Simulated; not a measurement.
**Run report: Cd4TeSe3, geometry relaxation**

Cd4TeSe3 (8 atoms in the cell), computed with DFT PBE, scalar-relativistic, plane waves, PAW, no spin polarisation.

The structure was made by a generator, so it may or may not be a known phase.

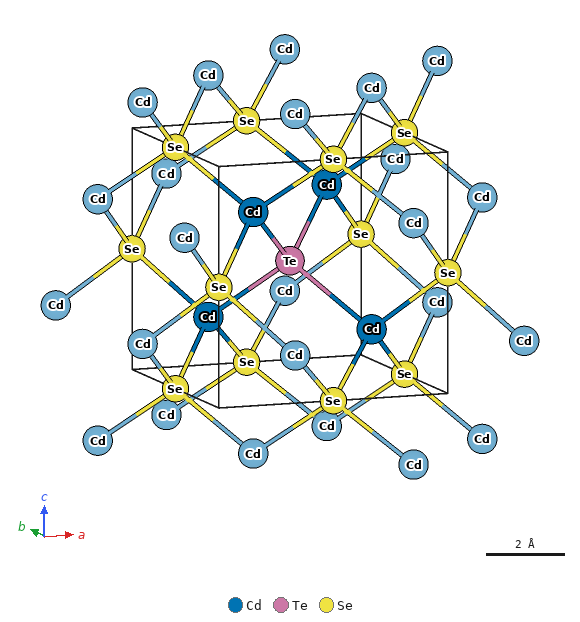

**Figure 1.** The starting structure (ball-and-stick view of the cell of the calculation, seen slightly off an axis; neighbours outside the cell are drawn fainter). An atom can appear more than once, as a periodic image. Near neighbours in the periodic cell (some may lie outside the picture): Cd has 3 Se at 2.70 Å and 1 Te at 2.82 Å; Te has 4 Cd at 2.82 Å; Se has 4 Cd at 2.70 Å.

The input:
```yaml
crystal:
  lattice:
    - [6.3023243609, 0.0, 0.0]
    - [0.0, 6.3023243609, 0.0]
    - [0.0, 0.0, 6.3023243609]
  atoms:
    - { symbol: Cd, position: [0.7584082315, 0.7584082315, 0.7584082315] }
    - { symbol: Cd, position: [0.7584082315, 0.2415917685, 0.2415917685] }
    - { symbol: Cd, position: [0.2415917685, 0.7584082315, 0.2415917685] }
    - { symbol: Cd, position: [0.2415917685, 0.2415917685, 0.7584082315] }
    - { symbol: Te, position: [0.5, 0.5, 0.5] }
    - { symbol: Se, position: [0.0, 0.0, 0.5] }
    - { symbol: Se, position: [0.0, 0.5, 0.0] }
    - { symbol: Se, position: [0.5, 0.0, 0.0] }
basis:
  ecutwfc: 420
kpoints:
  mp_grid: { grid: [6, 6, 6] }
hamiltonian:
  xc: pbe
scf:
  occupations: { method: fixed }
output:
  forces: true
  stress: true
  eigenvalues: true
relax:
  adjacent_minimum: "off"
  f_tol: 0.001
  max_steps: 60
  cell: { stress_tol: 0.01 }
```

Machine: 1 thread of Intel Xeon @ 2.50GHz (Skylake/Cascade Lake), 189 GiB of memory available, shared host.

Launch command:
```bash
dft run input.yaml --threads 1 --pin off --max-ram 2560MiB --backend cpu --events-out ev --progress --plain --runs-dir out
```

Log:
```
Engine: dft, x86_64-unknown-linux-gnu
Pseudopotentials: kind: paw
Pseudopotential: Cd, paw, valence charge 20, recommended cutoff 420 eV (normal), Cd.paw
Pseudopotential: Te, paw, valence charge 16, recommended cutoff 420 eV (normal), Te.paw
Pseudopotential: Se, paw, valence charge 16, recommended cutoff 420 eV (normal), Se.paw
Functional definition: PBE
  parameter kappa = 0.804
  parameter beta = 0.06672455060314922
  exchange = pbe_x(kappa = kappa, mu = beta*pi^2/3)
  correlation = pbe_c(beta = beta)
Crystal: 8 atoms, lattice volume = 250.324 Å³
Basis set: ecut = 420 eV, 4945 PW (Γ), exchange–correlation on 90×90×90 points (8 copies of the dense FFT grid, shifted against one another)
Bands: 87, of which v1, the nominal top of the filled ones, is band 72 counted from 1 (71 counted from 0)
Symmetry: 24 space group operations
Space group: P-43m (ITA 215), of the structure as read, at distance tolerance 6.3e-5 Å
k-points: 20 of 216 (time reversal used)
Non-local potential: Cd, projectors of the file, l = 0: 3, l = 1: 2, l = 2: 2, l = 3: 1
Non-local potential: Te, projectors of the file, l = 0: 2, l = 1: 2, l = 2: 2, l = 3: 2
Non-local potential: Se, projectors of the file, l = 0: 2, l = 1: 2, l = 2: 3, l = 3: 1
PAW form: soft (Blöchl's): semilocal exchange-correlation on the pseudo side does not see the compensation charge
PAW one-centre angular grid: Cd, 590 points (default); XC on 64 Gauss nodes
PAW one-centre angular grid: Te, 590 points (default); XC on 64 Gauss nodes
PAW one-centre angular grid: Se, 590 points (default); XC on 64 Gauss nodes
Initial density: superposition of atomic densities (neutral atoms: chi_scale 0, normalization atom), corrected by the library's trained network
Initial wavefunctions: pseudopotential atomic-orbital guess
Functional: x = pbe(κ = 0.804, μ = 0.2195149727645171), c = pbe(β = 0.06672455060314922)
SCF iter   1: F=—  HF=-56409.643828 eV  |F-HF|=—  |Δ(HF+E_count)|=         —  Δρ=1.25e-3  dr2=8.92e-3  ethr=1.77e-3  ⟨swp⟩=5.0  Hψ=5212  notcnv=0  defer=236
preconditioner: auto → Resta (q_TF=auto, 2.488 Å⁻¹)  ε∞=4.0  [insulator: Δε(μ)=0.410 eV  Ē_g=11.554 eV  n_scr=80 (ndim 8)  ℏωp=19.9 eV  f_vac=0.215  ε∞_Penn≈4.0]
SCF iter   2: F=—  HF=-56409.644293 eV  |F-HF|=—  |Δ(HF+E_count)|=   4.65e-4  Δρ=6.09e-4  dr2=2.06e-3  ethr=6.19e-6  ⟨swp⟩=2.3  Hψ=2793  notcnv=0  defer=255
SCF iter   3: F=—  HF=-56409.644402 eV  |F-HF|=—  |Δ(HF+E_count)|=   1.09e-4  Δρ=2.25e-4  dr2=2.23e-4  ethr=1.43e-6  ⟨swp⟩=2.0  Hψ=2262  notcnv=0  defer=255
SCF iter   4: F=—  HF=-56409.644532 eV  |F-HF|=—  |Δ(HF+E_count)|=   1.31e-4  Δρ=1.04e-4  dr2=5.36e-5  ethr=1.55e-7  ⟨swp⟩=2.0  Hψ=2285  notcnv=0  defer=244
SCF iter   5: F=—  HF=-56409.644644 eV  |F-HF|=—  |Δ(HF+E_count)|=   1.11e-4  Δρ=3.19e-5  dr2=3.12e-6  ethr=3.73e-8  ⟨swp⟩=2.0  Hψ=2285  notcnv=0  defer=216
SCF iter   6: F=—  HF=-56409.644649 eV  |F-HF|=—  |Δ(HF+E_count)|=   5.16e-6  Δρ=1.12e-5  dr2=3.35e-7  ethr=2.17e-9  ⟨swp⟩=2.0  Hψ=2274  notcnv=0  defer=224
SCF iter   7: F=-56409.644650 eV  HF=-56409.644650 eV  |F-HF|=1.06e-9  |Δ(HF+E_count)|=   7.64e-7  Δρ=4.14e-6  dr2=4.64e-8  ethr=6.94e-11  ⟨swp⟩=12.7  Hψ=9501  notcnv=0
SCF 1 converged in 7 iterations: F = -56409.644650 eV  dr2 = 4.64e-8
  greatest PAW one-centre occupation: 1.000 electrons in one spin orbital (limit 2), on the Cd atom at site 3 (counted from 0), in its partial waves of l = 0
relax step   1: F+E_penalty+E_count = -56409.64464954 eV  Δ(F+E_penalty+E_count) = +0.000e0 eV  max|allowed force component| = 2.884e-4 eV/Å  Δτ_max = 0.0000 Å  P = +0.003 GPa  Ω = 250.324 Å³  (7 SCF iters, dr2 threshold 1.00e-7 eV, accepted)
Initial density: handed on by an earlier stage of this run
Initial wavefunctions: pseudopotential atomic-orbital guess (no wavefunctions were taken with the density)
iter 1 solved again at ethr=7.09e-8 eV; its pass at ethr=3.10e-3 eV (dr2=1.02e-4 eV) is discarded
SCF iter   1: F=—  HF=-56409.644640 eV  |F-HF|=—  |Δ(HF+E_count)|=         —  Δρ=4.07e-6  dr2=4.52e-8  ethr=7.09e-8  ⟨swp⟩=4.0  Hψ=9519  notcnv=0  defer=254
preconditioner: auto → Resta (q_TF=auto, 2.488 Å⁻¹)  ε∞=4.0  [insulator: Δε(μ)=0.426 eV  Ē_g=11.546 eV  n_scr=80 (ndim 8)  ℏωp=19.9 eV  f_vac=0.211  ε∞_Penn≈4.0]
SCF iter   2: F=—  HF=-56409.644650 eV  |F-HF|=—  |Δ(HF+E_count)|=   9.16e-6  Δρ=1.73e-6  dr2=1.10e-8  ethr=3.14e-11  ⟨swp⟩=3.0  Hψ=3593  notcnv=0  defer=237
SCF iter   3: F=—  HF=-56409.644650 eV  |F-HF|=—  |Δ(HF+E_count)|=   1.88e-8  Δρ=1.05e-6  dr2=4.94e-9  ethr=7.67e-12  ⟨swp⟩=2.0  Hψ=1760  notcnv=0  defer=237
SCF iter   4: F=—  HF=-56409.644650 eV  |F-HF|=—  |Δ(HF+E_count)|=   1.58e-8  Δρ=2.47e-7  dr2=2.99e-10  ethr=3.43e-12  ⟨swp⟩=2.0  Hψ=2274  notcnv=0  defer=237
SCF iter   5: F=—  HF=-56409.644650 eV  |F-HF|=—  |Δ(HF+E_count)|=  4.07e-10  Δρ=1.16e-7  dr2=5.23e-11  ethr=1.00e-12  ⟨swp⟩=2.0  Hψ=1744  notcnv=0  defer=237
SCF iter   6: F=-56409.644650 eV  HF=-56409.644650 eV  |F-HF|=7.28e-12  |Δ(HF+E_count)|=  2.91e-11  Δρ=1.73e-8  dr2=8.17e-13  ethr=1.00e-12  ⟨swp⟩=12.7  Hψ=10768  notcnv=0
SCF 2 converged in 6 iterations: F = -56409.644650 eV  dr2 = 8.17e-13
  greatest PAW one-centre occupation: 1.000 electrons in one spin orbital (limit 2), on the Cd atom at site 1 (counted from 0), in its partial waves of l = 0
relax step   2: F+E_penalty+E_count = -56409.64464958 eV  Δ(F+E_penalty+E_count) = -4.016e-8 eV  max|allowed force component| = 2.822e-4 eV/Å  Δτ_max = 0.0000 Å  P = +0.003 GPa  Ω = 250.324 Å³  stress off target by 2.82e-3 GPa  SCF on the basis re-selected at this cell (its energy is not comparable with the rows above)  (6 SCF iters)
```

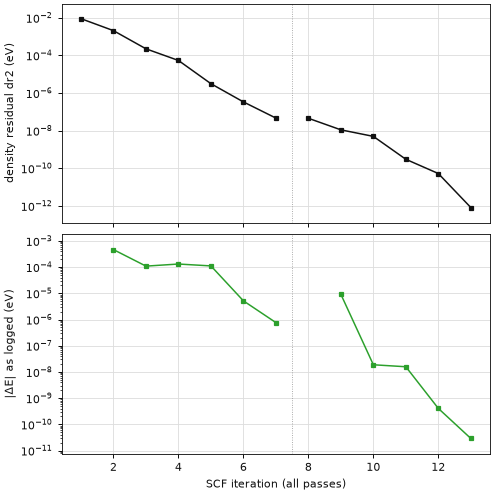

**Figure 2.** Convergence of the self-consistent field: density residual dr2 and size of the energy change against the SCF iteration. The dotted lines part the SCF passes of the relaxation: geometry steps, rejected trials and re-solves on a re-selected basis. The passes take 7 and 6 iterations.

```
basis re-selected at this cell: Δ(F+E_penalty+E_count) = -4.016e-8 eV, ΔP = -0.000 GPa vs the last step (what re-selecting the basis moved, of the pressure what is left beyond the Pulay correction that the steps carried, after the strain that the cell walked since its last selection, with what the two solves' SCF thresholds leave and, on support functions, any second-order correction that the steps lacked; it is no measure of the basis error at this ecutwfc). This SCF's stress stands 2.82e-3 GPa from its target on what of the cell is left free (relax.cell.stress_tol is 1.00e-2 GPa) and its largest allowed force component is 2.82e-4 eV/Å (relax.f_tol is 1.00e-3 eV/Å): within both
SCF converged after 6 iterations
Free energy (F): -56409.644650 eV
Harris-Foulkes:  -56409.644650 eV  (|F-HF|=7.28e-12)
Internal energy: -56409.644650 eV  (E = F + TS)
E sigma→0 (E₀):  -56409.644650 eV
Fermi energy:    6.718685 eV
--- Per-component energies (eV) ---
  E_band       = -3554.557154
  E_kinetic    = 2552.709983
  E_local      = -25134.843428  (includes V_loc(G=0)·N_el)
  E_nonlocal   = -1962.990626
  E_hartree    = 12079.649299
  E_xc         = -1141.927409
  E_vxc        = -1282.492023  (∫ρ·V_xc dr)
  E_paw        = -26730.905429  (= ΣΔE_a)
  E_vpaw       = -1886.237761  (= ΣTr[D̂ρ^β])
  E_aug_tail   = -0.001907  (compensation charges beyond the density's cutoff)
  E_ewald      = -16071.335133
  E_smearing   = -0.000000  (= −TS)
  E_closure    = -0.000000  (closes the sum)
  Σ components = -56409.644650   (vs F -56409.644650, Δ=0.00e0)
--- Forces (eV/Å), atoms counted from 1 ---
  atom   1  Cd    -0.00028216    -0.00028216    -0.00028216
  atom   2  Cd    -0.00028216     0.00028216     0.00028216
  atom   3  Cd     0.00028216    -0.00028216     0.00028216
  atom   4  Cd     0.00028216     0.00028216    -0.00028216
  atom   5  Te    -0.00000000    -0.00000000     0.00000000
  atom   6  Se    -0.00000000     0.00000000    -0.00000000
  atom   7  Se    -0.00000000     0.00000000    -0.00000000
  atom   8  Se    -0.00000000     0.00000000     0.00000000
  max |Σ_I F_I| component: 1.28e-16 eV/Å
--- Stress (GPa, compression-positive) ---
        0.002822      -0.000000      -0.000000
        0.000000       0.002822      -0.000000
        0.000000      -0.000000       0.002822
  P = ⅓ Tr σ = 0.0028 GPa (0.028 kbar)
--- Band table (eV; the first three rows and the last of 20) ---
  k-point 0: bands = ["-94.9681", "-94.9681", "-94.9681", "-94.9681", "-56.0499", "-56.0498", "-56.0498", "-56.0498", "-56.0274", "-56.0274", "-56.0273", "-56.0273", "-56.0273", "-56.0273", "-56.0273", "-56.0273", "-39.9605", "-39.9605", "-39.9605", "-39.9578", "-39.9578", "-39.9578", "-39.9577", "-39.9577", "-39.9577", "-39.9413", "-39.9413", "-39.9413", "-39.9390", "-39.9390", "-39.9390", "-28.9229", "-28.9229", "-28.9229", "-28.9154", "-28.9154", "-5.5540", "-5.2372", "-5.2372", "-3.6308", "-1.1576", "-1.1576", "-1.1576", "-1.0021", "-1.0021", "-1.0021", "-0.9750", "-0.9750", "-0.9750", "-0.9443", "-0.9443", "-0.9443", "-0.8735", "-0.8735", "-0.8291", "-0.8291", "-0.8291", "-0.5631", "-0.5631", "-0.4605", "2.8105", "2.8105", "2.8105", "4.9463", "4.9463", "4.9463", "5.0846", "5.0846", "5.0846", "6.7187", "6.7187", "6.7187", "7.1443", "9.7799", "9.8294", "9.8294", "10.1016", "10.1016", "10.1016", "12.2855", "12.2855", "12.2855", "15.1901", "15.1901", "15.1901", "15.5524", "16.0283"]
  k-point 1: bands = ["-94.9681", "-94.9681", "-94.9681", "-94.9681", "-56.0499", "-56.0498", "-56.0498", "-56.0498", "-56.0274", "-56.0274", "-56.0273", "-56.0273", "-56.0273", "-56.0273", "-56.0273", "-56.0273", "-39.9605", "-39.9605", "-39.9605", "-39.9578", "-39.9578", "-39.9578", "-39.9577", "-39.9577", "-39.9577", "-39.9413", "-39.9413", "-39.9413", "-39.9390", "-39.9390", "-39.9390", "-28.9229", "-28.9229", "-28.9229", "-28.9154", "-28.9154", "-5.5332", "-5.2548", "-5.2373", "-3.6333", "-1.1462", "-1.1462", "-1.1395", "-1.0086", "-1.0086", "-1.0063", "-0.9828", "-0.9781", "-0.9781", "-0.9573", "-0.9404", "-0.9404", "-0.8768", "-0.8707", "-0.8347", "-0.8347", "-0.8319", "-0.6122", "-0.5424", "-0.4554", "2.8357", "2.8357", "2.9987", "4.8768", "4.8942", "4.8942", "4.9812", "5.1268", "5.1268", "5.9554", "6.5759", "6.5759", "7.9536", "9.9039", "10.1059", "10.1231", "10.1795", "10.3439", "10.3439", "11.9414", "12.4982", "12.4982", "14.7227", "14.9163", "14.9163", "15.1830", "15.7507"]
  k-point 2: bands = ["-94.9681", "-94.9681", "-94.9681", "-94.9681", "-56.0499", "-56.0498", "-56.0498", "-56.0498", "-56.0274", "-56.0274", "-56.0273", "-56.0273", "-56.0273", "-56.0273", "-56.0273", "-56.0273", "-39.9605", "-39.9605", "-39.9605", "-39.9578", "-39.9578", "-39.9578", "-39.9578", "-39.9578", "-39.9577", "-39.9413", "-39.9413", "-39.9413", "-39.9390", "-39.9390", "-39.9390", "-28.9229", "-28.9229", "-28.9229", "-28.9154", "-28.9154", "-5.4795", "-5.3020", "-5.2374", "-3.6383", "-1.1144", "-1.1144", "-1.0844", "-1.0290", "-1.0262", "-1.0262", "-0.9997", "-0.9997", "-0.9813", "-0.9802", "-0.9174", "-0.9174", "-0.8841", "-0.8635", "-0.8506", "-0.8506", "-0.8391", "-0.7538", "-0.5040", "-0.4139", "2.8915", "2.8915", "3.4910", "4.7192", "4.7192", "4.7469", "4.7572", "5.1221", "5.3540", "5.3540", "6.2313", "6.2313", "8.9239", "10.0860", "10.2246", "10.8974", "10.8974", "10.9016", "11.0143", "11.3237", "13.0625", "13.0625", "13.7537", "13.7733", "14.3044", "14.3044", "14.5862"]
  k-point 19: bands = ["-94.9681", "-94.9681", "-94.9681", "-94.9681", "-56.0499", "-56.0498", "-56.0498", "-56.0498", "-56.0274", "-56.0274", "-56.0274", "-56.0273", "-56.0273", "-56.0273", "-56.0273", "-56.0273", "-39.9605", "-39.9605", "-39.9605", "-39.9578", "-39.9578", "-39.9578", "-39.9578", "-39.9578", "-39.9578", "-39.9414", "-39.9413", "-39.9413", "-39.9390", "-39.9390", "-39.9390", "-28.9229", "-28.9229", "-28.9229", "-28.9154", "-28.9154", "-5.3319", "-5.3319", "-5.3319", "-3.6417", "-1.1030", "-1.1030", "-1.0873", "-1.0873", "-1.0873", "-1.0718", "-1.0718", "-1.0718", "-0.8583", "-0.8583", "-0.8583", "-0.8579", "-0.8579", "-0.8579", "-0.8474", "-0.8474", "-0.6212", "-0.6212", "-0.6212", "-0.5503", "2.4633", "2.6743", "2.6743", "2.6743", "5.7711", "5.7711", "5.9020", "5.9020", "5.9020", "6.2901", "6.2901", "6.2901", "8.6730", "8.6730", "8.6730", "9.4245", "12.6879", "12.6879", "12.6879", "12.8345", "12.8345", "12.8345", "12.8738", "12.8738", "13.2374", "14.0913", "14.0913"]
--- Relaxed structure (1 steps of the walk, 1 accepted, 1 SCFs on fresh bases) ---
  F+E_penalty+E_count = -56409.64464958 eV   max|allowed force component| = 2.822e-4 eV/Å   (the final SCF, on the basis selected at the relaxed cell)
  cell:  # Å, volume = 250.3239 Å³
    - [6.3023243609, 0.0, 0.0]
    - [0.0, 6.3023243609, 0.0]
    - [0.0, 0.0, 6.3023243609]
  atoms:
    - { symbol: Cd, position: [0.7584082315, 0.7584082315, 0.7584082315] }
    - { symbol: Cd, position: [0.7584082315, 0.24159176849999997, 0.24159176849999997] }
    - { symbol: Cd, position: [0.24159176849999997, 0.7584082315, 0.24159176849999997] }
    - { symbol: Cd, position: [0.24159176849999997, 0.24159176849999997, 0.7584082315] }
    - { symbol: Te, position: [0.49999999999999994, 0.49999999999999994, 0.49999999999999994] }
    - { symbol: Se, position: [0.0, 0.0, 0.49999999999999994] }
    - { symbol: Se, position: [0.0, 0.49999999999999994, 0.0] }
    - { symbol: Se, position: [0.49999999999999994, 0.0, 0.0] }
```

Trajectory as extended XYZ (Å, eV, eV/Å), 2 frames, from step=1 to step=2:
```
8
Lattice="6.3023 0.0000 0.0000 0.0000 6.3023 0.0000 0.0000 0.0000 6.3023" Properties=species:S:1:pos:R:3:forces:R:3 step=1 energy=-56409.64465 pressure_GPa=0.00
Cd    4.7797    4.7797    4.7797   -0.0003  -0.0003  -0.0003
Cd    4.7797    1.5226    1.5226   -0.0003   0.0003   0.0003
Cd    1.5226    4.7797    1.5226    0.0003  -0.0003   0.0003
Cd    1.5226    1.5226    4.7797    0.0003   0.0003  -0.0003
Te    3.1512    3.1512    3.1512    0.0000   0.0000   0.0000
Se    0.0000    0.0000    3.1512    0.0000   0.0000   0.0000
Se    0.0000    3.1512    0.0000    0.0000   0.0000   0.0000
Se    3.1512    0.0000    0.0000    0.0000   0.0000   0.0000
8
Lattice="6.3023 0.0000 0.0000 0.0000 6.3023 0.0000 0.0000 0.0000 6.3023" Properties=species:S:1:pos:R:3:forces:R:3 step=2 energy=-56409.64465 pressure_GPa=0.00
Cd    4.7797    4.7797    4.7797   -0.0003  -0.0003  -0.0003
Cd    4.7797    1.5226    1.5226   -0.0003   0.0003   0.0003
Cd    1.5226    4.7797    1.5226    0.0003  -0.0003   0.0003
Cd    1.5226    1.5226    4.7797    0.0003   0.0003  -0.0003
Te    3.1512    3.1512    3.1512    0.0000   0.0000   0.0000
Se    0.0000    0.0000    3.1512    0.0000   0.0000   0.0000
Se    0.0000    3.1512    0.0000    0.0000   0.0000   0.0000
Se    3.1512    0.0000    0.0000    0.0000   0.0000   0.0000
```

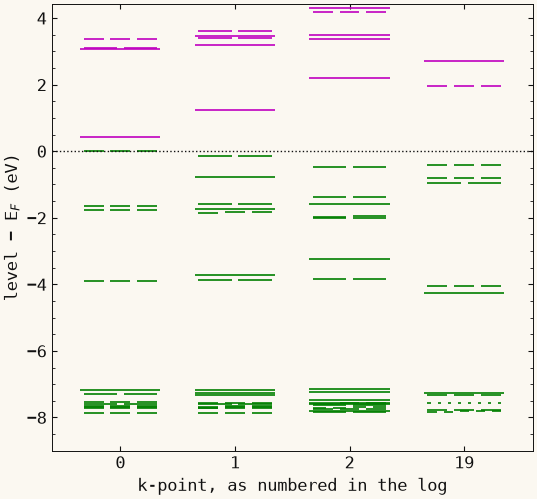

**Figure 3.** Kohn–Sham levels near the Fermi level (dotted) at the few k-points that the log prints; levels within 0.02 eV of each other stand side by side. Among these points the highest filled and lowest empty levels are 0.43 eV apart, which is the gap on the mesh.

Summary:

```csv
quantity,value
outcome,converged
space group (tolerance 0.01 Å),P-43m (215)
electrons treated,144
free energy,−56409.6446 eV
Fermi energy,6.719 eV
gap on the k-point mesh,0.43 eV
pressure,0.00 GPa
final volume,250.32 Å³
largest force (length of the vector) at the end,under 0.001 eV/Å
final cell,"a = 6.302 Å, b = 6.302 Å, c = 6.302 Å, α = 90.00°, β = 90.00°, γ = 90.00°"
wall time,2.1 min
peak memory,0.69 GiB
```
